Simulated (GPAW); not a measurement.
# Si/Au(111): work function by functional and basis

Aim: the work function of both faces of Si/Au(111), and its spread over functionals and bases.

Calculated with GPAW 26.7.0; GPAW, PAW setups; slab in vacuum, relaxation, in the first sound run; inputs show where later runs differ.

## Step 1: Set-up

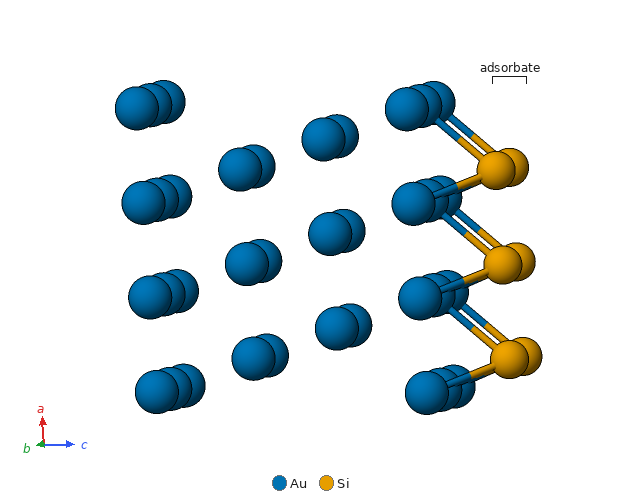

The cell as given, from the side, with the c axis across the page (gold blue, silicon orange). 3×2×1 cells are drawn. Bonds to atoms that aren't drawn are left out. Some periodic images of atoms are drawn too.

The cell holds 5 atoms: 4 Au and 1 Si. Its edges and angles: a = 2.885 Å, b = 2.885 Å, c = 23.055 Å, α = 90.0°, β = 90.0°, γ = 60.0°. Vacuum lies along c.

## Step 2: Relaxation

Forces are removed first; all later runs use this geometry. The lowest 2 atoms are held at bulk positions and keep their forces.

run.py

```python
import json
import numpy as np
from ase import Atoms
from ase.constraints import FixAtoms
from ase.optimize import BFGS
from gpaw import GPAW, PW

slab = Atoms(
    ['Au', 'Au', 'Au', 'Au', 'Si'],
    positions=[
        [0.00000, 0.00000, 7.00000],
        [1.44250, 0.83283, 9.35559],
        [2.88500, 1.66565, 11.71118],
        [0.00000, 0.00000, 14.06677],
        [1.44250, 0.83283, 16.05469]],
    cell=[[2.885, 0.0, 0.0], [1.4425, 2.49848, 0.0], [0.0, 0.0, 23.05469]],
    pbc=[True, True, False])

slab.calc = GPAW(mode=PW(400), xc='PBE', kpts={'size': (13, 13, 1), 'gamma': True},
                 occupations={'name': 'fermi-dirac', 'width': 0.1}, nbands='200%',
                 convergence={'density': 1e-05}, maxiter=200,
                 poissonsolver={'dipolelayer': 'xy'},
                 symmetry={'tolerance': 1e-3, 'extra_ids': [1, 1, 0, 0, 0]}, txt='slab.txt')
result = {}
slab.set_constraint(FixAtoms([0, 1]))
path = []
opt = BFGS(slab, maxstep=0.2)
opt.attach(lambda: path.append((slab.get_potential_energy(), slab.positions.tolist(), slab.get_forces().tolist())))
result['relaxed'] = bool(opt.run(fmax=0.03, steps=40))
result['path'] = path
energy = slab.get_potential_energy()
fermi = slab.calc.get_fermi_level()
v = slab.calc.get_electrostatic_potential().mean((0, 1)) - fermi
n = slab.calc.get_pseudo_density().mean((0, 1))
L = slab.cell[2, 2]
z = np.arange(len(v)) * L / len(v)
low, high = slab.positions[:, 2].min(), slab.positions[:, 2].max()
below, above = np.interp([low - 4.8, high + 4.8], z, v)
slopes = [np.interp(x, z, np.gradient(v, z)) for x in (low - 4.8, high + 4.8)]
eps = np.array([[slab.calc.get_eigenvalues(k, s) for k in range(len(slab.calc.get_ibz_k_points()))]
                for s in range(slab.calc.get_number_of_spins())]) - fermi
top, bottom = eps[eps < 0].max(), eps[eps > 0].min()
dipole = slab.get_dipole_moment()[2]
print(f'energy {energy:.4f} eV, Fermi level {fermi:.4f} eV, dipole {dipole:.5f} e A')
print(f'potential 4.8 A off the faces, from the Fermi level: lower {below:.4f} eV, upper {above:.4f} eV')
print(f'slope of the potential there: lower {slopes[0]:.5f}, upper {slopes[1]:.5f} eV/A')
print(f'nearest levels on the mesh: {top:.4f} and {bottom:.4f} eV')
print('magnetic moment', round(slab.get_magnetic_moment(), 3))
result.update(energy=energy, fermi=fermi, dipole=dipole, below=below, above=above, slopes=slopes, edges=[top, bottom],
              z=z.tolist(), v=v.tolist(), n=n.tolist(), positions=slab.positions.tolist(),
              forces=slab.get_forces(apply_constraint=False).tolist(), moments=slab.get_magnetic_moments().tolist())
json.dump(result, open('result.json', 'w'))
```

Command:

```bash
$ OMP_NUM_THREADS=1 OPENBLAS_NUM_THREADS=1 python run.py
```

The log of the run:

```text
Step          Energy          fmax
BFGS:    0      -16.644121        0.955240
BFGS:    1      -16.657459        0.855375
BFGS:    2      -16.714965        0.421510
BFGS:    3      -16.722631        0.490609
BFGS:    4      -16.731749        0.507500
BFGS:    5      -16.744716        0.453962
BFGS:    6      -16.766178        0.520852
BFGS:    7      -16.789951        0.543927
BFGS:    8      -16.805966        0.456147
BFGS:    9      -16.811927        0.357526
BFGS:   10      -16.816620        0.243477
BFGS:   11      -16.821659        0.141933
BFGS:   12      -16.823352        0.052227
BFGS:   13      -16.823698        0.012955
energy -16.7911 eV, Fermi level 2.4955 eV, dipole 0.02898 e A
potential 4.8 A off the faces, from the Fermi level: lower 5.2124 eV, upper 4.4817 eV
slope of the potential there: lower -0.00038, upper 0.00028 eV/A
nearest levels on the mesh: -0.0524 and 0.0012 eV
magnetic moment 0.0
```

Wall time 19 min (1 thread of Arm Neoverse V1, shared host); peak memory 0.23 GiB.

Relaxation path:

| step | energy less that of the first step (eV) | largest force (eV/Å) |
| --- | --- | --- |
| 1 | 0.0000 | 0.9552 |
| 2 | -0.0135 | 0.8554 |
| 3 | -0.0730 | 0.4215 |
| 4 | -0.0813 | 0.4906 |
| 5 | -0.0912 | 0.5075 |
| 6 | -0.1048 | 0.4540 |
| 7 | -0.1271 | 0.5209 |
| 8 | -0.1512 | 0.5439 |
| 9 | -0.1671 | 0.4561 |
| 10 | -0.1726 | 0.3575 |
| 11 | -0.1769 | 0.2435 |
| 12 | -0.1816 | 0.1419 |
| 13 | -0.1833 | 0.0522 |
| 14 | -0.1839 | 0.0130 |

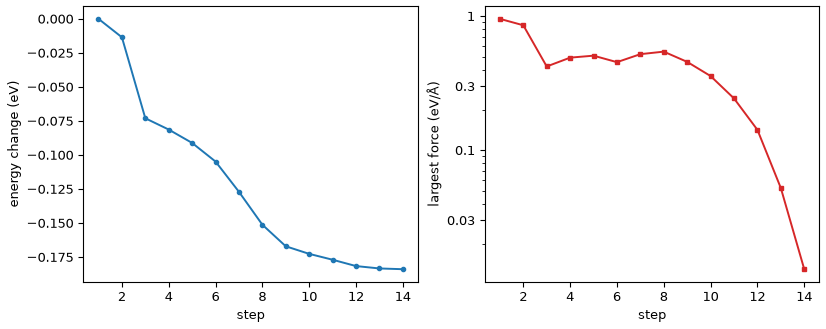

Energy and largest force along the relaxation.

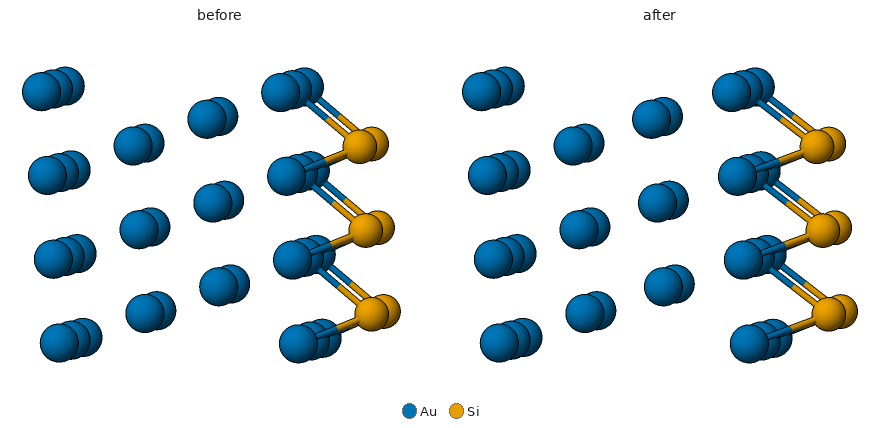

Before and after, at one scale. Bonds to atoms that aren't drawn are left out.

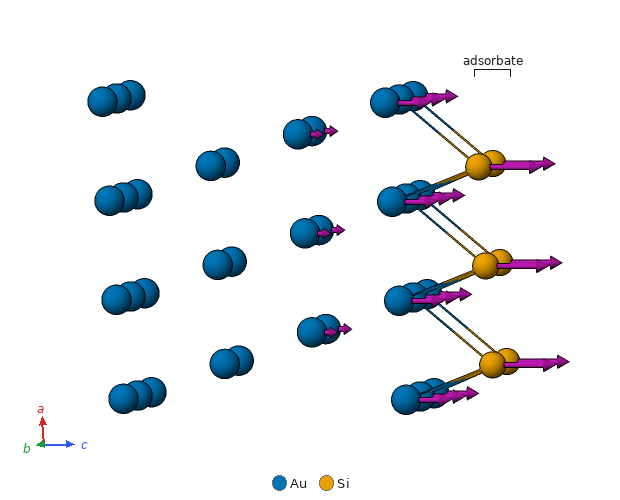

Displacements in the relaxation, exaggerated; the longest in the cell stands for 0.51 Å. Bonds to atoms that aren't drawn are left out. 3×2×1 cells are drawn. Some periodic images of atoms are drawn too.

The atoms that moved most (Å):

| atom | dx | dy | dz | length |
| --- | --- | --- | --- | --- |
| Si5 | 0.000 | 0.000 | 0.507 | 0.507 |
| Au4 | 0.000 | 0.000 | 0.321 | 0.321 |
| Au3 | 0.000 | 0.000 | 0.137 | 0.137 |

Final coordinates:

```
Au Si
1.0
     2.88500    0.00000    0.00000
     1.44250    2.49848    0.00000
     0.00000    0.00000   23.05469
Au Si
4 1
Direct
  0.00000 0.00000 0.30363
  0.33333 0.33333 0.40580
  0.66667 0.66667 0.51393
  0.00000 0.00000 0.62405
  0.33333 0.33333 0.71836
```

This step gave:

```
dipole along the normal                    : 0.02898 e·Å
levels nearest the Fermi level on the mesh : -0.05244, 0.001156 eV from the Fermi level
upper work function                        : 4.482 eV
lower work function                        : 5.212 eV
```

The electrostatic potential energy of an electron (without an applied field's), less the Fermi level, planar mean oscillates, so the rows of the table below give means over windows of 2.35 Å about each position, cut where the curve ends. Its maxima inside the range that stand out by 2 % of the span (Å: eV): 8.2: 0.436, 10.6: 1.23, 13.1: 1.24, 15.5: -1.35. Its minima: 7.0: -23.2, 9.4: -23.4, 11.8: -23.6, 14.4: -24.1, 16.5: -18.3.

Table of electrostatic potential energy of an electron (without an applied field's), less the Fermi level, planar mean by z; means over each step:

| z (Å) | electrostatic potential energy of an electron (without an applied field's), less the Fermi level, planar mean (eV) |
| --- | --- |
| 1.18 | 5.18 |
| 3.53 | 5.20 |
| 5.88 | -2.94 |
| 8.23 | -9.76 |
| 10.58 | -8.27 |
| 12.93 | -8.17 |
| 15.28 | -11.2 |
| 17.63 | -2.62 |
| 19.98 | 4.46 |
| 22.33 | 4.50 |

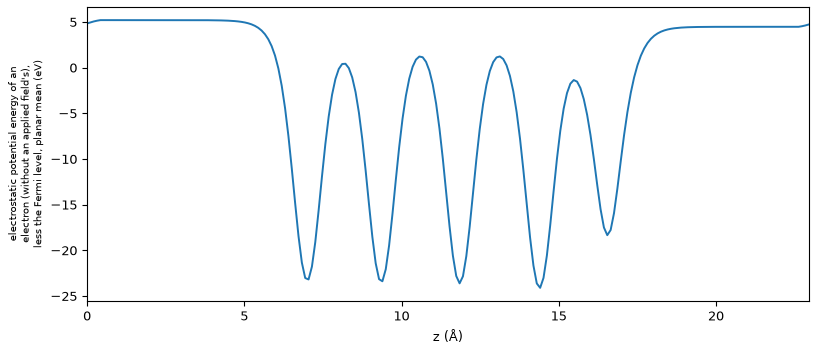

Electrostatic potential energy of an electron (without an applied field's), less the Fermi level, planar mean, plotted against z.

The pseudo valence density, planar mean oscillates, so the rows of the table below give means over windows of 2.35 Å about each position, cut where the curve ends. Its maxima inside the range that stand out by 2 % of the span (Å: e/Å³): 7.0: 1.26, 9.4: 1.28, 12.0: 1.23, 14.3: 1.25, 16.9: 0.268. Its minima: 8.1: 0.250, 10.7: 0.205, 13.0: 0.198, 16.7: 0.240.

Pseudo valence density, planar mean against z; means over each step:

| z (Å) | pseudo valence density, planar mean (e/Å³) |
| --- | --- |
| 1.18 | 1.3e-6 |
| 3.53 | 7.1e-4 |
| 5.88 | 0.351 |
| 8.23 | 0.646 |
| 10.58 | 0.575 |
| 12.93 | 0.562 |
| 15.28 | 0.568 |
| 17.63 | 0.131 |
| 19.98 | 7.8e-4 |
| 22.33 | 1.6e-6 |

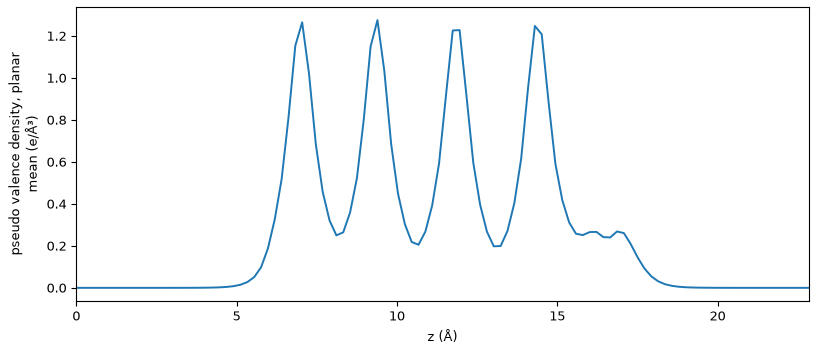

Pseudo valence density, planar mean, plotted against z.

The relaxation lowered the energy of the cell by 0.184 eV (energies extrapolated to zero smearing; the optimiser's log prints free energies). The largest force left on a free atom is 0.013 eV/Å.

## Step 3: Plane waves, PBE

The work function is the vacuum plateau of the electrostatic potential less the Fermi level; a dipole layer lets the two faces have plateaus of their own.

This step: GPAW, PAW setups; slab in vacuum (GPAW 26.7.0).

run.py: that of step 2 with these lines changed.

```diff
@@ -3,4 +3,2 @@
 from ase import Atoms
-from ase.constraints import FixAtoms
-from ase.optimize import BFGS
 from gpaw import GPAW, PW
@@ -12,5 +10,5 @@
         [1.44250, 0.83283, 9.35559],
-        [2.88500, 1.66565, 11.71118],
-        [0.00000, 0.00000, 14.06677],
-        [1.44250, 0.83283, 16.05469]],
+        [2.88500, 1.66565, 11.84860],
+        [0.00000, 0.00000, 14.38730],
+        [1.44250, 0.83283, 16.56160]],
     cell=[[2.885, 0.0, 0.0], [1.4425, 2.49848, 0.0], [0.0, 0.0, 23.05469]],
@@ -22,10 +20,4 @@
                  poissonsolver={'dipolelayer': 'xy'},
-                 symmetry={'tolerance': 1e-3, 'extra_ids': [1, 1, 0, 0, 0]}, txt='slab.txt')
+                 symmetry={'tolerance': 1e-3}, txt='slab.txt')
 result = {}
-slab.set_constraint(FixAtoms([0, 1]))
-path = []
-opt = BFGS(slab, maxstep=0.2)
-opt.attach(lambda: path.append((slab.get_potential_energy(), slab.positions.tolist(), slab.get_forces().tolist())))
-result['relaxed'] = bool(opt.run(fmax=0.03, steps=40))
-result['path'] = path
 energy = slab.get_potential_energy()
```

The log of the run:

```text
energy -16.7911 eV, Fermi level 2.4954 eV, dipole 0.02896 e A
potential 4.8 A off the faces, from the Fermi level: lower 5.2126 eV, upper 4.4818 eV
slope of the potential there: lower -0.00038, upper 0.00028 eV/A
nearest levels on the mesh: -0.0524 and 0.0012 eV
magnetic moment 0.0
```

It took 91 s on 1 thread; peak memory 0.22 GiB.

Numbers from this step:

```
dipole along the normal                    : 0.02896 e·Å
levels nearest the Fermi level on the mesh : -0.05244, 0.001153 eV from the Fermi level
lower work function                        : 5.213 eV
```

The electrostatic potential energy of an electron (without an applied field's), less the Fermi level, planar mean oscillates, so the rows of the table below give means over windows of 2.35 Å about each position, cut where the curve ends. Its maxima inside the range that stand out by 2 % of the span (Å: eV): 8.2: 0.436, 10.6: 1.23, 13.1: 1.24, 15.5: -1.35. Its minima: 7.0: -23.2, 9.4: -23.4, 11.8: -23.6, 14.4: -24.1, 16.5: -18.3.

The electrostatic potential energy of an electron (without an applied field's), less the Fermi level, planar mean by z; means over each step:

(Unchanged from step 2.)

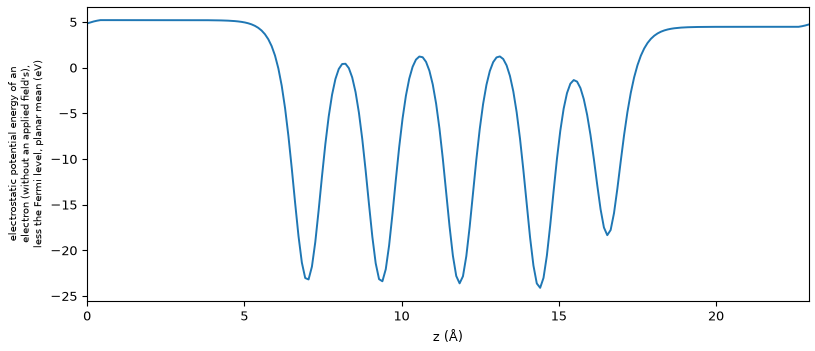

Electrostatic potential energy of an electron (without an applied field's), less the Fermi level, planar mean against z.

The pseudo valence density, planar mean oscillates, so the rows of the table below give means over windows of 2.35 Å about each position, cut where the curve ends. Its maxima inside the range that stand out by 2 % of the span (Å: e/Å³): 7.0: 1.26, 9.4: 1.28, 12.0: 1.23, 14.3: 1.25, 16.9: 0.268. Its minima: 8.1: 0.250, 10.7: 0.205, 13.0: 0.198, 16.7: 0.240.

Table of pseudo valence density, planar mean by z; means over each step:

| z (Å) | pseudo valence density, planar mean (e/Å³) |
| --- | --- |
| 1.18 | 1.3e-6 |
| 3.53 | 7.1e-4 |
| 5.88 | 0.351 |
| 8.23 | 0.646 |
| 10.58 | 0.575 |
| 12.93 | 0.562 |
| 15.28 | 0.568 |
| 17.63 | 0.131 |
| 19.98 | 7.8e-4 |
| 22.33 | 1.6e-6 |

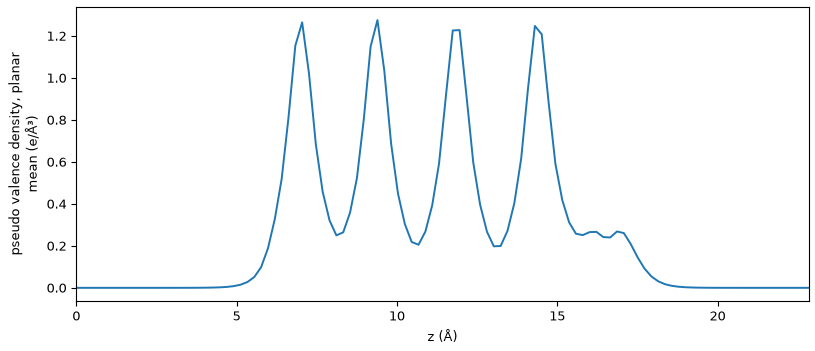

Pseudo valence density, planar mean, plotted against z.

Force by atom:

| atom | x (eV/Å) | y (eV/Å) | z (eV/Å) | size |
| --- | --- | --- | --- | --- |
| Au1 | 0.000 | 0.000 | -0.598 | 0.598 |
| Au2 | 0.000 | 0.000 | 0.601 | 0.601 |
| Au3 | 0.000 | 0.000 | -0.010 | 0.010 |
| Au4 | 0.000 | 0.000 | -0.005 | 0.005 |
| Si5 | 0.000 | 0.000 | 0.013 | 0.013 |

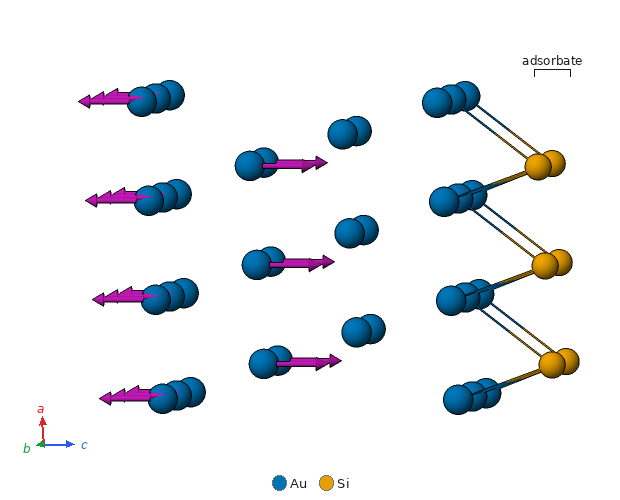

Force as arrows, the longest 0.601 eV/Å. Bonds to atoms that aren't drawn are left out. 3×2×1 cells are drawn. Some periodic images of atoms are drawn too.

The potential is flat to 3.8e-4 eV/Å where it is read, so the vacuum is wide enough.

## Step 4: Self-consistent run: xc = "vdW-DF2"

The same geometry under vdW-DF2, to see how far the functional moves the levels against the vacuum (the van der Waals functionals take revPBE setups).

run.py: that of step 3 with these lines changed.

```diff
@@ -16,3 +16,3 @@
 
-slab.calc = GPAW(mode=PW(400), xc='PBE', kpts={'size': (13, 13, 1), 'gamma': True},
+slab.calc = GPAW(mode=PW(400), xc='vdW-DF2', kpts={'size': (13, 13, 1), 'gamma': True},
                  occupations={'name': 'fermi-dirac', 'width': 0.1}, nbands='200%',
```

The log of the run:

```text
energy -680.7278 eV, Fermi level 2.5165 eV, dipole 0.03524 e A
potential 4.8 A off the faces, from the Fermi level: lower 5.5304 eV, upper 4.6423 eV
slope of the potential there: lower -0.00116, upper 0.00091 eV/A
nearest levels on the mesh: -0.0028 and 0.0490 eV
magnetic moment 0.0
```

Elapsed: 2.7 min, on 1 thread; peak memory 0.33 GiB.

This step gave:

* dipole along the normal: 0.03524 e·Å
* levels nearest the Fermi level on the mesh: -0.002819, 0.04896 eV from the Fermi level
* upper work function: 4.642 eV
* lower work function: 5.530 eV

The electrostatic potential energy of an electron (without an applied field's), less the Fermi level, planar mean oscillates, so the rows of the table below give means over windows of 2.35 Å about each position, cut where the curve ends. Its maxima inside the range that stand out by 2 % of the span (Å: eV): 8.2: -0.0246, 10.6: 0.765, 13.1: 0.786, 15.5: -1.66. Its minima: 7.0: -23.3, 9.4: -23.6, 11.8: -23.8, 14.4: -24.3, 16.5: -18.3.

The electrostatic potential energy of an electron (without an applied field's), less the Fermi level, planar mean by z; means over each step:

| z (Å) | electrostatic potential energy of an electron (without an applied field's), less the Fermi level, planar mean (eV) |
| --- | --- |
| 1.18 | 5.50 |
| 3.53 | 5.51 |
| 5.88 | -2.90 |
| 8.23 | -10.1 |
| 10.58 | -8.61 |
| 12.93 | -8.50 |
| 15.28 | -11.4 |
| 17.63 | -2.58 |
| 19.98 | 4.62 |
| 22.33 | 4.67 |

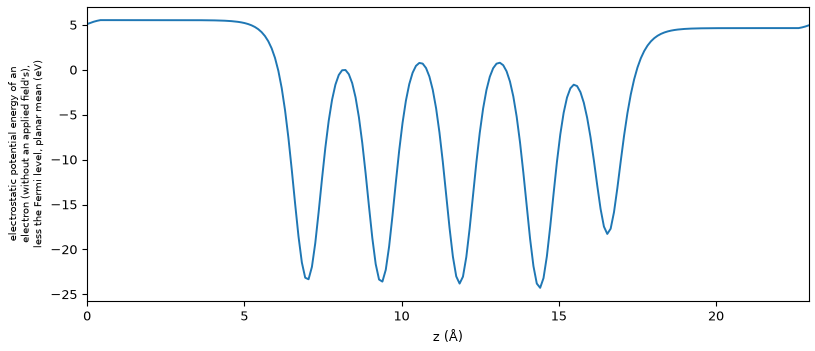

Electrostatic potential energy of an electron (without an applied field's), less the Fermi level, planar mean against z.

The pseudo valence density, planar mean oscillates, so the rows of the table below give means over windows of 2.35 Å about each position, cut where the curve ends. Its maxima inside the range that stand out by 2 % of the span (Å: e/Å³): 7.0: 1.27, 9.4: 1.28, 12.0: 1.23, 14.3: 1.25, 16.9: 0.272. Its minima: 8.1: 0.244, 10.7: 0.200, 13.0: 0.193, 16.7: 0.244.

Pseudo valence density, planar mean against z; means over each step:

| z (Å) | pseudo valence density, planar mean (e/Å³) |
| --- | --- |
| 1.18 | 3.6e-6 |
| 3.53 | 9.1e-4 |
| 5.88 | 0.351 |
| 8.23 | 0.645 |
| 10.58 | 0.575 |
| 12.93 | 0.562 |
| 15.28 | 0.568 |
| 17.63 | 0.131 |
| 19.98 | 9.7e-4 |
| 22.33 | 4.4e-6 |

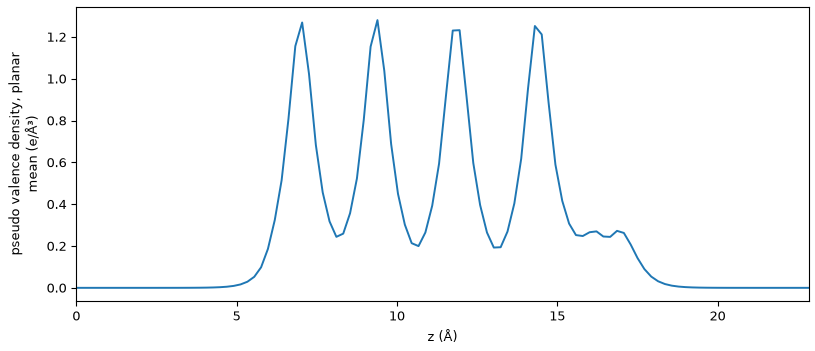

Pseudo valence density, planar mean, plotted against z.

Force by atom:

| atom | x (eV/Å) | y (eV/Å) | z (eV/Å) | size |
| --- | --- | --- | --- | --- |
| Au1 | 0.00 | 0.00 | -1.59 | 1.59 |
| Au2 | 0.00 | 0.00 | 0.77 | 0.77 |
| Au3 | 0.00 | 0.00 | 0.07 | 0.07 |
| Au4 | 0.00 | 0.00 | 0.00 | 0.00 |
| Si5 | 0.00 | 0.00 | 0.77 | 0.77 |

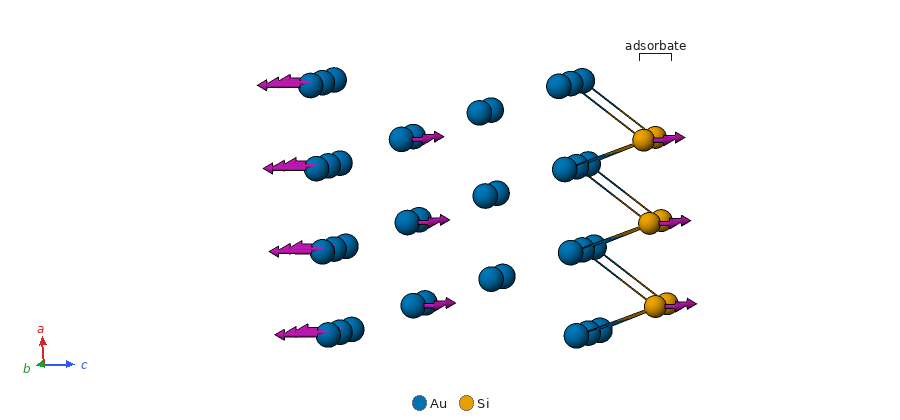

Force as arrows, the longest 1.59 eV/Å. Bonds to atoms that aren't drawn are left out. 3×2×1 cells are drawn. Some periodic images of atoms are drawn too.

The upper face's work function is 4.642 eV, against 4.482 eV in the first plane-wave PBE run at this geometry.

[end of part 1 of 2]

[Logs are printed without paths, hosts, clocks, repeated set-up lines and the standing remarks that a program may print on its own settings, such as how far it seeks lower states.]

[Hosts, paths, dates, database ids (printed as entryN), source tags and the programs' standing remarks are cut or masked in the printed files.]
